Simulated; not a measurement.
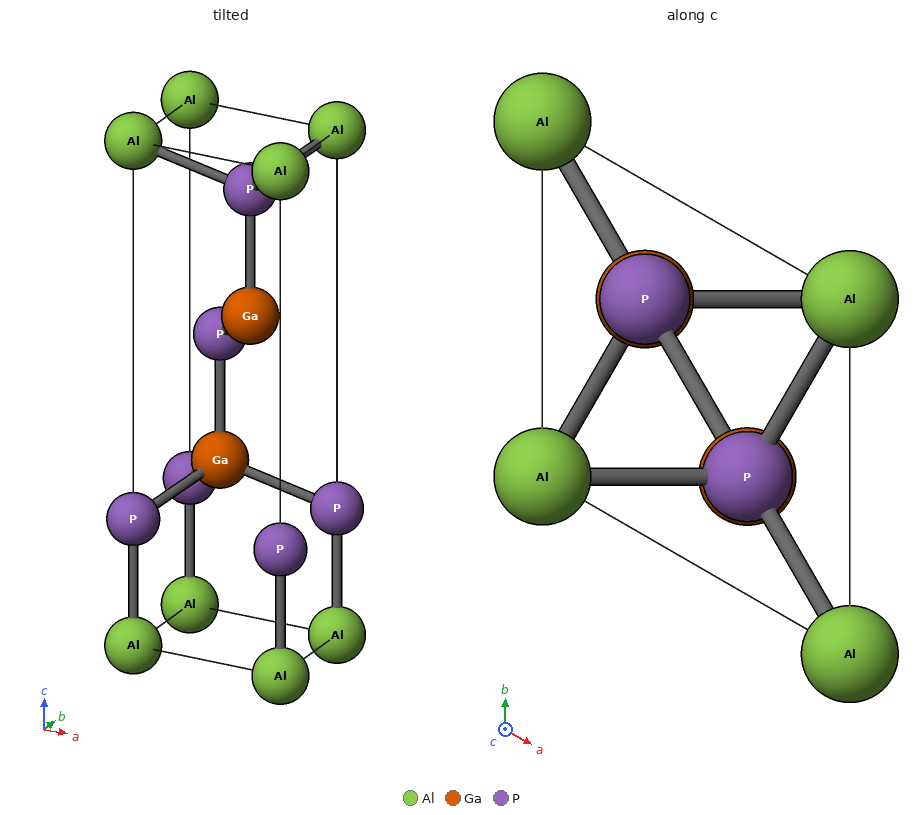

An orthographic ball-and-stick view of the structure, slightly off an axis and along the c axis. The conventional unit cell is outlined; an atom on or near a face, edge or corner is repeated at each equivalent position.

AlGa2P3, space group P3m1 (No. 156), a = 3.861 Å, b = 3.861 Å, c = 9.459 Å, α = 90.00°, β = 90.00°, γ = 120.00°. Starting structure: a structure type filled with these elements by a generator (whether the compound takes this form wasn't checked). Earlier steps of the study, as a rule a relaxation of our own, may have changed the cell and positions, so they can lie some per cent off the listed ones. A calculation with the program used it as input.

This one geometry was computed with an electronic-structure code (DFT, plane waves, PAW) at five levels of theory: PBE, PBE0, r2SCAN, HSE06 and PBE with spin-orbit coupling. It was relaxed beforehand with r2SCAN.

Question: Which level gives the highest pressure at this volume, and what does that say about its equilibrium volume?

Answer: Highest: PBE (2.1 GPa) and PBE with spin-orbit coupling (2.1 GPa), which points to the largest equilibrium volume. Lowest, with the smallest volume: PBE0 (0.2 GPa), r2SCAN (0.0 GPa) and HSE06 (0.4 GPa). Levels within 0.5 GPa of each other can't be told apart.

Question: How does the band gap change with the level of theory?

Answer: PBE with spin-orbit coupling: a gap of 1.57 eV, indirect; PBE: a gap of 1.60 eV, indirect; r2SCAN: a gap of 1.88 eV, indirect; HSE06: a gap of 2.25 eV, indirect; PBE0: a gap of 2.91 eV, indirect.

Question: Collect the results in a table.

Answer:
| level | cutoff (eV) | k-mesh of the run's cell | gap (eV) | pressure (GPa) |
| --- | --- | --- | --- | --- |
| PBE | 420 | 12×12×4 | 1.60 | 2.1 |
| PBE0 | 420 | 6×6×2 | 2.91 | 0.2 |
| r2SCAN | 500 | 12×12×4 | 1.88 | 0.0 |
| HSE06 | 420 | 6×6×2 | 2.25 | 0.4 |
| PBE with spin-orbit coupling | 420 | 12×12×4 | 1.57 | 2.1 |

Gaps are taken on the k-mesh, the band path or extra points of each run.

Run times: 5 timed runs behind this (inputs of 6 atoms) took 6.4 to 71 s of wall time each (median 27 s), on 4 threads of Intel Xeon Platinum 8581C (Emerald Rapids). For example: PBE band structure, 6.4 s; r2SCAN single point, 9.5 s; HSE06 single point, 64 s; PBE0 single point, 71 s. Launch command: `dft run input.yaml --threads 4 --pin off --max-ram 6451MiB --backend cpu --events-out ev --progress --plain --runs-dir out`. The times give a sense of scale, and aren't a controlled comparison. The hosts were shared, so the times are rough. The program was a development build.
